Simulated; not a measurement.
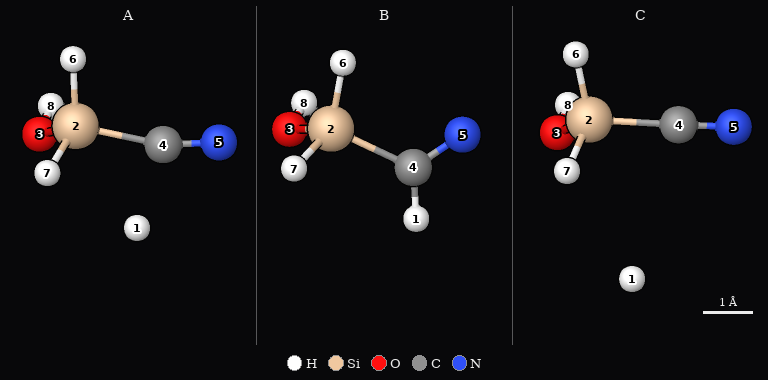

Three geometries of CH₄NOSi (multiplicity 2): a saddle point and the two minima that it joins, in shuffled order. A ball-and-stick model, seen from a free direction. Sticks join atoms that are closer than about 1.2 times the sum of their covalent radii (a little more with hydrogen).

Stationary points at PBE0-D4/def2-TZVP, single-point energies with wB97M-V, RPA@PBE, B97M-V, BHLYP-D4 (def2-TZVPP where no basis is named). The energies are electronic, without zero-point or thermal terms, and both ends are the minima reached downhill from the saddle, with any fragments still in contact.

Q: Identify the saddle point and describe the reaction.

A: Frame A is the saddle point. Counted by bonded pieces, C holds CH₃NOSi + H and B holds CH₄NOSi. From C over the saddle to B, a bond forms: H1–C4 (3.48 → 1.90 → 1.11 Å). The saddle has one imaginary mode, 710i cm⁻¹. With wB97M-V the barrier is 22.4 kJ/mol from C and 129.2 kJ/mol from B, and B lies 106.8 kJ/mol below C. By Pauling bond orders of the changing bonds the saddle lies closer to C, the higher end, as Hammond's postulate suggests.

| level | barrier from C (kJ/mol) | barrier from B (kJ/mol) | B less C (kJ/mol) |
| --- | --- | --- | --- |
| wB97M-V | 22.4 | 129.2 | −106.8 |
| RPA@PBE | 26.0 | 122.0 | −96.0 |
| B97M-V | 19.0 | 135.9 | −117.0 |
| BHLYP-D4 | 16.0 | 141.2 | −125.2 |

Limits of the set-up: the start holds two separate molecules, 3.3 Å apart at their closest, whose relative position is a soft coordinate.

Cost: 15 timed runs behind this (inputs of 8 atoms) took 3.1 to 69 s of wall time each (median 9 s), on 4 threads of Arm Neoverse V1. Among them: BHLYP-D4/def2-TZVPP (3 runs), 3.1 to 3.3 s each; B97M-V/def2-TZVPP (3 runs), 9 to 9.5 s each; wB97M-V/def2-TZVPP (3 runs), 8 to 9.5 s each; PBE0-D4/def2-TZVP vibrational analysis (3 runs), 66 to 69 s each. Each time covers all that its run computed. The hosts were shared with other jobs. The program was a development build.
